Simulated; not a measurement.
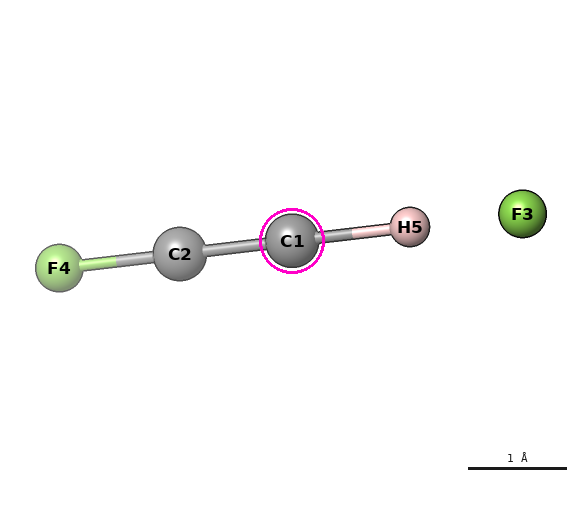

Orthographic view. Distant atoms are faded towards the background colour. The species has charge −1 and is a spin singlet. The computed structure is the end point of a PBE-D4/def2-SVPD optimisation. No frequency run is at hand to confirm it as a minimum.

Q: Which atoms are bonded to the circled atom?

A: The circled atom is C1; it is bonded to C2, H5.

Q: Which atom is farthest from the viewer?

A: F4, 0.9 Å behind the mean position.

Q: Which two atoms are farthest apart in space?

A: F3 and F4, 5.10 Å.

The calculation behind this (5 atoms in its input) took 16 s on 2 threads of Intel Xeon 6975P-C. The host was shared, and the program was a development build.
